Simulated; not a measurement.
**AlClH4O: density, localisation and related maps**

Input file:

```
crystal:
  periodic: [false, false, false]
  atoms:
    - { symbol: Al, position_ang: [0.062676, 0.327332, -0.026674] }
    - { symbol: Cl, position_ang: [-0.051603, 0.380151, 2.177537] }
    - { symbol: H, position_ang: [1.487525, 0.606566, -0.669403] }
    - { symbol: H, position_ang: [-1.336674, 0.235692, -0.777779] }
    - { symbol: O, position_ang: [0.159364, -2.541294, 0.689036] }
    - { symbol: H, position_ang: [-0.764797, -2.832715, 0.566026] }
    - { symbol: H, position_ang: [0.133109, -2.114133, 1.585557] }
basis:
  gaussian: { orbitals: def2-SVP }
hamiltonian:
  xc: pbe
  dispersion: d4
relax:
  f_tol: 0.03
  max_steps: 50
output:
  orbitals: {}
```

Launched as:

```sh
dft run input.yaml --threads 1 --pin off --max-ram 2048MiB --backend cpu --events-out ev --progress --plain --runs-dir out
```

The fields are those of the run's last geometry, not of the input's.

All numbers below come from RKS PBE-D4/def2-SVP.

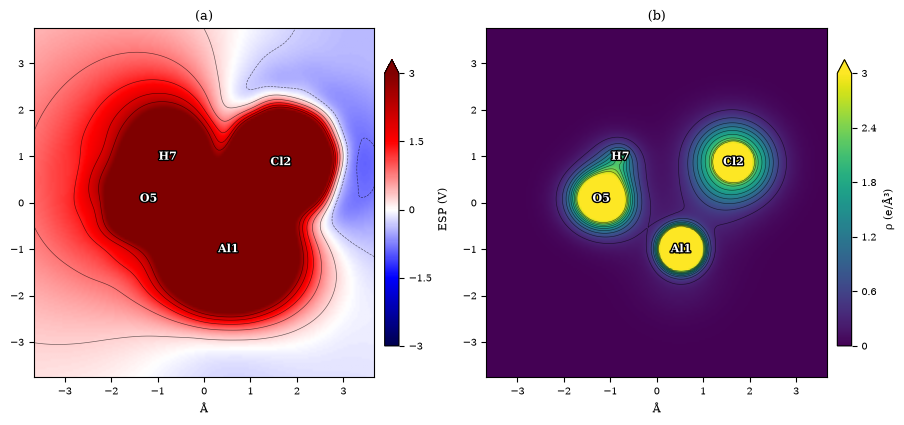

Figure 1. (a) molecular electrostatic potential; (b) electron density on the plane of atoms Al1, O5 and H7.

Read the bonding off the picture.

Answer. The section cuts through Al, Cl, O and H sites.
Al–O (2.03 Å): the density is about 0.4 e/Å³ at the midpoint.
Al–Cl (2.19 Å): ρ at the midpoint is about 0.6 e/Å³.
O–H (0.99 Å): the density is about 3.6 e/Å³ at the midpoint.
In this plane, outside the dense part of the molecule, the potential is most negative (−0.9 V) near Cl2.

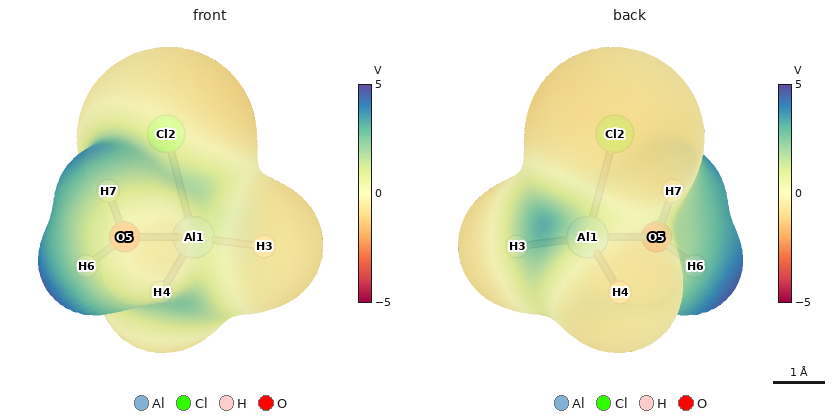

Figure 2. The electrostatic potential painted on the density surface at 0.004 e/bohr³, seen from the front and from behind; red is negative and blue positive.

Which sites attract a positive test charge, and which a negative one?

Answer. A positive charge is drawn to the negative regions and a negative charge to the positive ones. The most negative region (about −1.0 V) lies over Cl2, the most positive (about +4.6 V) over H6.

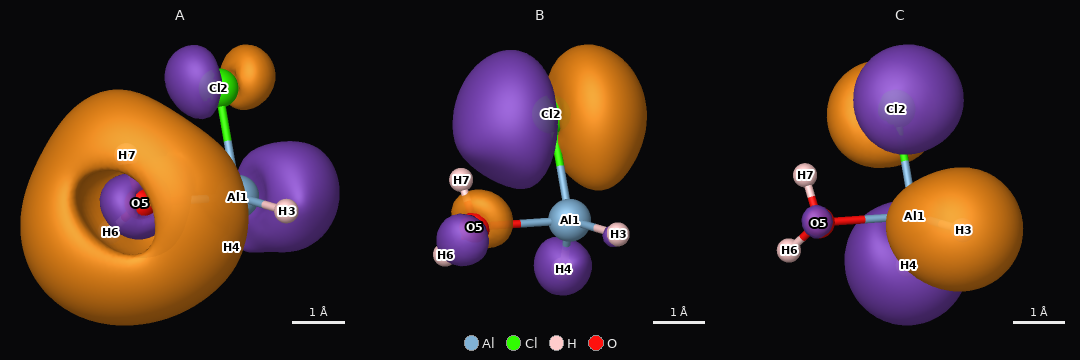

Figure 3. Three frontier orbitals at ±0.08 Å⁻³ᐟ² (orange and purple are the two phases), in no order.

Which picture is the HOMO−1, the HOMO and the LUMO?

Answer. B is the HOMO−1 (−7.29 eV). Its weight (Hirshfeld) is mainly on Cl2 (about 85 %); largely a lone pair of Cl2. C is the HOMO (−6.46 eV). It lies mainly on Cl2 (about 35 %), H3 (about 20 %), Al1 (about 20 %) and H4 (about 20 %). A is the LUMO (−1.09 eV). Its weight (Hirshfeld) is mainly on H6 (about 30 %), Al1 (about 25 %), O5 (about 20 %) and H7 (about 10 %).

What is the HOMO–LUMO gap?

Answer. 5.37 eV between the orbital energies.

Time and hardware: the PBE-D4/def2-SVP relaxation behind this (7 atoms in its input) took 15 s (wall time) on one thread of Arm Neoverse V2, with a peak memory of 0.13 GiB. The host was shared with other jobs. The program was a development build.
